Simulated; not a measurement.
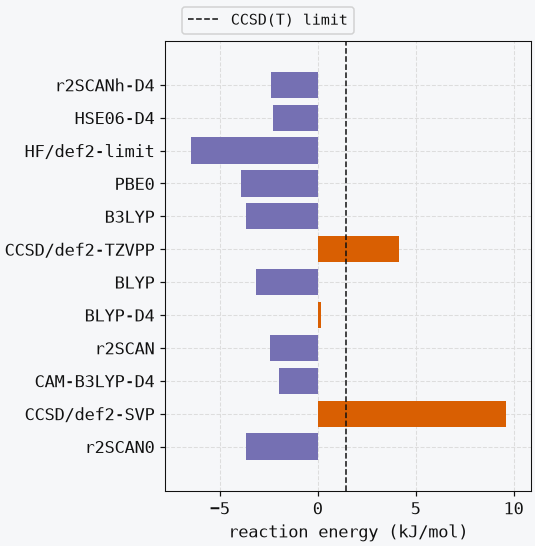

Electronic reaction energy of CH₃BSTe ([TeH]B1CS1) + SiH₃F (F[SiH3]) → SiH₃TeF (F[SiH2][TeH]) + CH₃BS (B1CS1) (SMILES in brackets) at several levels (functionals in def2-TZVPP unless a basis is named), isolated molecules at PBE0-D4 triple-zeta geometries, minima by their frequencies, no zero-point or thermal terms. The line is frozen-core CCSD(T) at the basis limit (MP2 extrapolated from triple and quadruple zeta, plus CCSD(T) less MP2 in a smaller set). No dispersion term is added to PBE0, B3LYP, BLYP, r2SCAN and r2SCAN0. The distance of CCSD/def2-TZVPP and CCSD/def2-SVP to the limit includes basis error. Core potentials past Kr. The limit lies 5.0 kJ/mol from CCSD(T)/def2-TZVPP, so the line itself is uncertain by a part of that.

**Which level comes closest to the line (CCSD(T) limit), and which misses most?**

Closest BLYP-D4 (0.2 kJ/mol), against 1.5 kJ/mol; farthest CCSD/def2-SVP (9.6 kJ/mol).

**What range do the values span, the line included?**

From −6.5 kJ/mol (HF/def2-limit) to 9.6 kJ/mol (CCSD/def2-SVP).

Known limits of this run: outer-core shells are correlated without core-valence functions, which makes the correlated values less sure; spin-orbit coupling is left out, and with Te it can shift these values.
